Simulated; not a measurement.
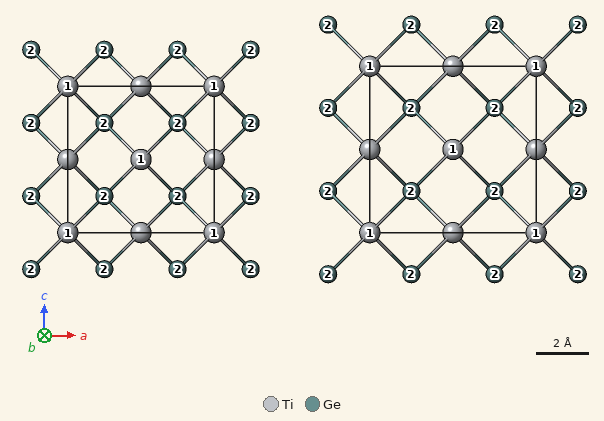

Two geometries of a crystal of TiGe (a generated structure, set up in F-43m) (coarse preliminary run), drawn at one scale. One is the start of a relaxation, the other its converged end. Style: ball-and-stick. Shown: the conventional cell (4 times the calculation's cell), along the b axis. Lengths and directions refer to the drawn axes.

Method: DFT LDA, scalar-relativistic, plane waves, PAW. Settings: plane-wave cutoff 420 eV; k-point mesh 6 × 6 × 6; occupations gaussian; smearing width 0.1 eV; no spin polarisation; cell and atoms relaxed; force threshold 0.05 eV/Å; at most 80 steps.

Which geometry has the lower energy?

The left one is the relaxed one. After 4 accepted moves (5 points after the start) the energy has fallen by 600 meV per atom. All forces vanish by symmetry, so only the cell relaxes. Pressure: −12.59 GPa at the start and −0.32 GPa at the end. The SCF was repeated once at an unchanged geometry on a basis and grid sized afresh for the cell, which shifted the energy by 0.8 meV per atom at most. The atoms keep their places relative to the cell (all moves are under 0.005 Å). The volume changes by −32.0 %, with a = b = c 6.484 → 5.702 Å (−12.1 %). Some distances before and after: Ti1–Ge2 2.807 → 2.469 Å. The space group stays F-43m (No. 216). The run took of the order of 13 core-seconds on a shared host.
